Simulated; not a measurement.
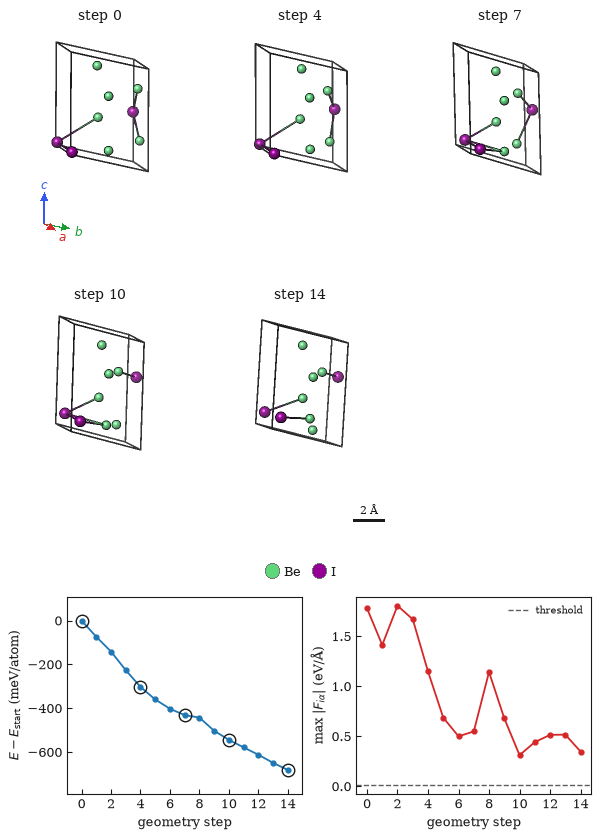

Frames of a relaxation of solid Be3I (built on the TiAl3 (D0_22)_139 type) (coarse preliminary run), marked on the history of the run. The picture is a ball-and-stick view of the cell of the calculation, seen slightly off an axis.

Theory: DFT PBE, scalar-relativistic, plane waves, PAW. Set-up: plane-wave cutoff 420 eV; k-point mesh 8 × 8 × 4; occupations gaussian; smearing width 0.1 eV; no spin polarisation; cell and atoms relaxed; force threshold 0.015 eV/Å; at most 120 steps.

> What happens along the run?

The run was cut off at its time limit before the relaxation converged, so the last structure is only a point on the way. The atom that moves furthest relative to the cell is a Be atom (1.93 Å roughly along [0 −2 −1]). By element the largest moves are Be 1.93 Å, I 1.16 Å. The drawn cell changes as follows: a 3.449 → 3.688 Å (+6.9 %), b 6.289 → 5.973 Å (−5.0 %), c 6.851 → 7.099 Å (+3.6 %), α 106.9° → 108.8°, β 88.7° → 77.9°, γ 105.9° → 110.3°; the volume changes by +1.1 %. Some distances before and after: Be–I 2.243 → 4.597 Å, Be–I 2.527 → 4.262 Å, Be–I 2.329 → 3.808 Å, Be–I 2.617 → 4.085 Å. New bonds form: Be–I (3.36 → 2.44 Å), Be–I (3.37 → 2.59 Å). Bonds break: Be–I (2.24 → 4.60 Å), Be–I (2.33 → 3.81 Å). Among the angles between lasting bonds that change: Be–I–Be 86.0° → 91.1°, I–Be–I 86.0° → 91.1°. The space group stays P1 (No. 1). The energy falls by 681 meV per atom in 14 geometry steps. The largest force component goes from 1.8 to 0.35 eV/Å. Pressure: 1.87 GPa at the start and −0.53 GPa at the end. Cost: 7.2 min on 1 thread of Intel(R) Xeon(R) 6975P-C (Granite Rapids) (shared host), peak memory 0.71 GiB. From step 0 to 4: a Be atom moves most (0.63 Å), volume −7.2 %, energy −303 meV per atom. From step 4 to 7: Be and I atoms move most (0.47 Å), volume −3.5 %, energy −129 meV per atom. From step 7 to 10: Be atoms move most (0.45 Å), volume +10.7 %, energy −113 meV per atom. From step 10 to 14: a Be atom moves most (0.74 Å), volume +2.0 %, energy −138 meV per atom.
